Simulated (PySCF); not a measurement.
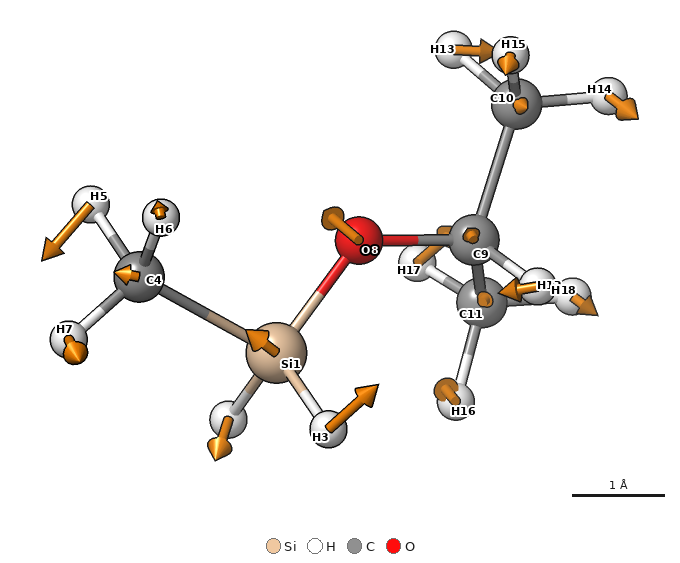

This is a relaxation of C4H12OSi. The starting structure is drawn; orange arrows show the displacements, 3 times their true length. The two geometries are superimposed by the best rigid fit.

Style: ball-and-stick. Shown at a tilt.

The start comes from GFN2-xTB. Its atoms were then displaced at random by about 0.03 Å.

All numbers below come from PySCF 2.14.0, density-fitted response routines, PBE0-D3(BJ)/def2-SVP geometry optimisation, gas phase. 

What happened in the run?

Answer. After 11 geometry steps the energy has fallen by 22.3 kcal/mol. The atom that moves furthest after the best rigid fit is the O atom (0.30 Å). By element the largest moves are O 0.30 Å, H 0.28 Å, Si 0.16 Å, C 0.10 Å. Near-neighbour distances that change, for instance: H–Si 1.385 → 1.501 Å, O–Si 1.558 → 1.666 Å, C–H 1.188 → 1.101 Å, C–Si 1.932 → 1.864 Å. Among the angles between lasting bonds that change: H–C–H 99.6° → 108.3°, H–Si–C 104.7° → 111.6°, Si–C–H 116.5° → 110.7°. Among other motions, groups turn about C–O by about 25°.

Cost: the PBE0-D3(BJ)/def2-SVP geometry optimisation behind this (18 atoms in its input) took 2.1 min (wall time) on one thread of Arm Neoverse V1, with a peak memory of 0.58 GiB. The host was shared with other jobs.
